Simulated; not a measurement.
```xyz
24
Lattice="9.0413 0.0000 0.0000 0.0000 0.0000 -9.0413 0.0000 9.0413 0.0000" Properties=species:S:1:pos:R:3 pbc="T T T"
Y     3.4001    3.4001   -7.9207
Y     7.9207    7.9207   -7.9207
Y     7.9207    3.4001   -3.4001
Y     3.4001    7.9207   -3.4001
Y     3.4001    1.1206   -5.6412
Y     7.9207    5.6412   -5.6412
Y     7.9207    1.1206   -1.1206
Y     3.4001    5.6412   -1.1206
Y     1.1206    1.1206   -7.9207
Y     5.6412    5.6412   -7.9207
Y     5.6412    1.1206   -3.4001
Y     1.1206    5.6412   -3.4001
Y     1.1206    3.4001   -5.6412
Y     5.6412    7.9207   -5.6412
Y     5.6412    3.4001   -1.1206
Y     1.1206    7.9207   -1.1206
Y     6.7809    2.2603   -6.7809
Y     2.2603    6.7809   -6.7809
Y     2.2603    2.2603   -2.2603
Y     6.7809    6.7809   -2.2603
N     0.0000    0.0000   -4.5206
N     4.5206    4.5206   -4.5206
N     4.5206    0.0000    0.0000
N     0.0000    4.5206    0.0000
```

Space group F-43m; a structure generated by program, which may or may not match a known phase; spin-polarised.

All numbers below come from an electronic-structure code, DFT PBE, scalar-relativistic, plane waves, PAW.

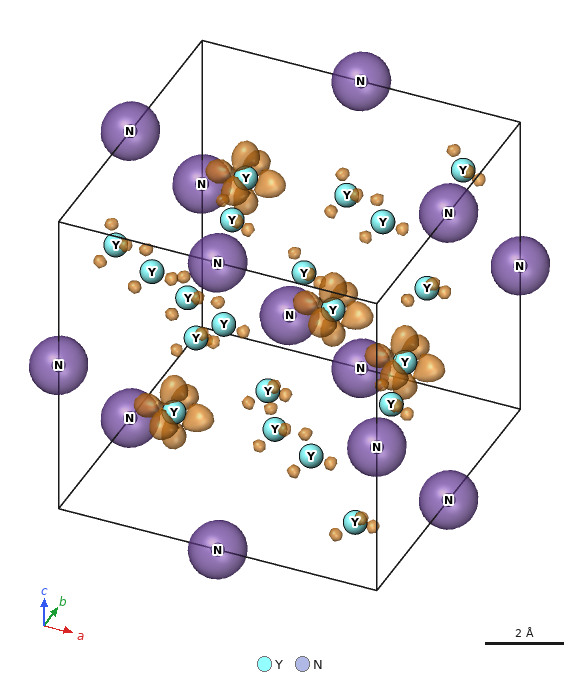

Y₅N. Isosurfaces of the spin density (up minus down) at +0.03 (orange) and −0.03 e/Å³ (purple), seen at an oblique angle.

In a PAW calculation such maps are meaningful between the atoms, not at the nuclei.

Question: Describe the spin distribution.

Answer: The largest spin moments sit on Y: +0.3 μB (×4) in one cell of 24 atoms, with smaller moments on other sites: Y (up to +0.11 μB) and N (up to −0.20 μB): parallel moments on the main sites in this solution. The cell of the calculation (6 atoms) carries 1.2 μB of net spin moment.

The PBE cell relaxation behind this (6 atoms in its input) took 12 min of wall time on one thread of AMD EPYC (Zen 3), with a peak memory of 0.64 GiB. Launch command: `dft run input.yaml --threads 1 --pin off --max-ram 2560MiB --backend cpu --events-out ev --progress --plain --runs-dir out`. The host was shared, and the program was a development build.
